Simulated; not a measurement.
## Single-point calculation, with input and output: ZrO

- system: ZrO
- method: LC-wPBE/def2-SVP, RKS, core potentials def2-SVP

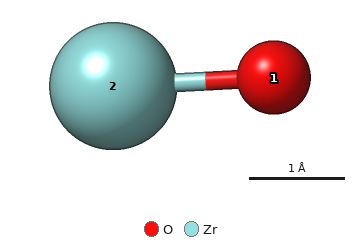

**Figure 1.** The structure (ball-and-stick view, seen at a tilt; atoms are numbered from 1 in the order of the input). Sticks mark near contacts. Bond lengths as drawn: O–Zr 1.71 Å.

Input
```yaml
crystal:
  periodic: [false, false, false]
  atoms:
    - {symbol: O, position_ang: [0.000000, 0.000000, 0.000000]}
    - {symbol: Zr, position_ang: [0.000000, 0.000000, 1.711600]}
basis:
  gaussian: {orbitals: def2-SVP}
hamiltonian: {xc: {name: LC-wPBE, parameters: {omega: 1/bohr}}}
output: {orbitals: {seedname: orbitals}}
```

Machine: 1 thread of AMD EPYC (Zen 5), 16 GiB of memory available, shared host.

Launch command:
```bash
dft run run.yaml --threads 1 --pin off --max-ram 3480MiB --events-out events.jsonl --progress --plain --runs-dir runs
```

The program's output
```
Functional definition: LC-wPBE
  name "LC-wPBE"
  parameter omega = 0.4/bohr
  exchange = pbe_x_sr(omega) + exact_x_lr(omega)
  correlation = pbe_c
  with omega = 1/bohr from the input
421 factors; their error is unknown
327 factors; integrals over basis functions are off by at most 4.8e-5 eV
mean field evaluation 1: about -3311.9716 eV, gradient 6.5e1 eV
mean field evaluation 2: about -3283.6631 eV, gradient 1.4e2 eV
mean field evaluation 4: about -3321.4733 eV, gradient 1.2e0 eV
mean field evaluation 8: about -3321.4929 eV, gradient 3.1e-2 eV
mean field evaluation 16: about -3321.4846 eV, gradient 1.4e-4 eV
mean field -3321.48457655 eV, -122.0623068052 hartree, gradient 3.6e-5 eV, S^2 0.000000; 0 other end points of the search recorded, 0 dependent functions left out
reference -3321.48457655 eV, -122.0623068052 hartree; 10, 10 occupied and 35, 35 virtual orbitals, 421 factors
Total energy: -3321.48457655 eV, -122.0623068052 hartree
```

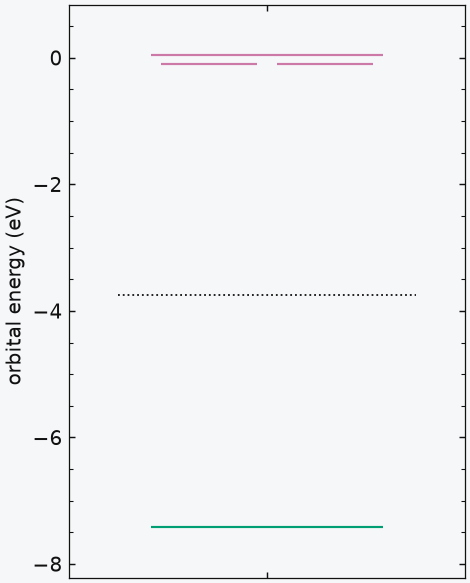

**Figure 2.** Orbital energies near the frontier; the dotted line parts filled from empty levels, and levels within 0.02 eV of each other stand side by side. Highest filled −7.41 eV, lowest empty −0.10 eV, 7.31 eV apart.

Results in brief

- outcome: converged
- total energy: −122.062307 hartree
- basis functions: 45
- SCF solution under orbital rotations: stable
- HOMO: −7.41 eV
- LUMO: −0.10 eV
- wall time: 0.92 s
- peak memory: 0.11 GiB
